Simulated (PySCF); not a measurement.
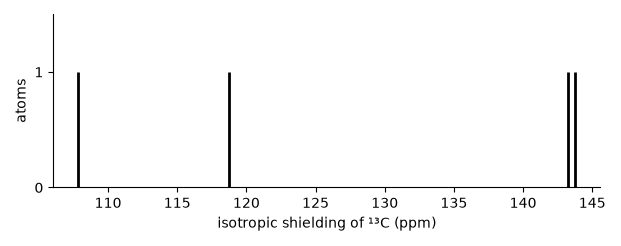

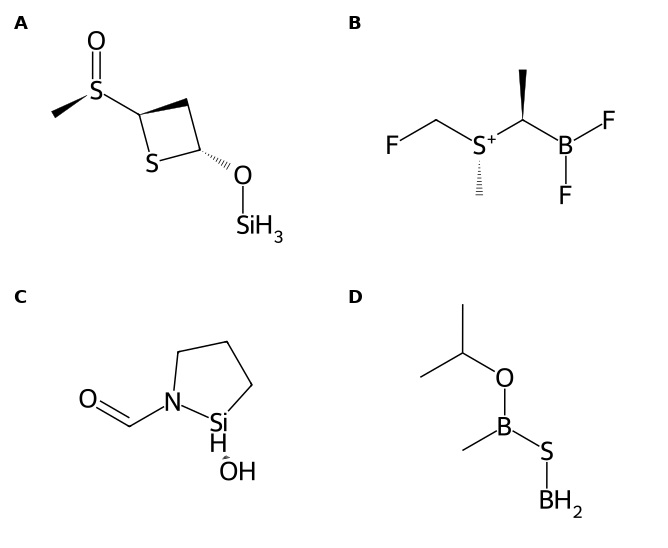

The sticks are computed shieldings of one of the molecules, for one fixed geometry (GFN2-xTB) with near-equal lines merged to their mean. Low shielding means a high chemical shift. Method: GIAO PBE0/pcSseg-1 NMR shielding, non-relativistic, gas phase (PySCF 2.14.0).

**Match the spectrum to a structure.**

A, `C[S@@](=O)[C@H]1C[C@H](O[SiH3])S1`. Its 4 C atoms give lines at 107.8, 118.7, 143.3, 143.8 ppm.

The geometry is semi-empirical. Around B, Si such bond lengths and angles can be off by a tenth of an ångström or more and by several degrees, and values that hang on the shape move with them.

Cost: 4 timed runs behind this (PBE0/pcSseg-1 NMR shielding; inputs of 17 to 20 atoms) took 59 s to 2.2 min of wall time each, on one thread of Intel Xeon at 2.7 GHz. The hosts were shared with other jobs.
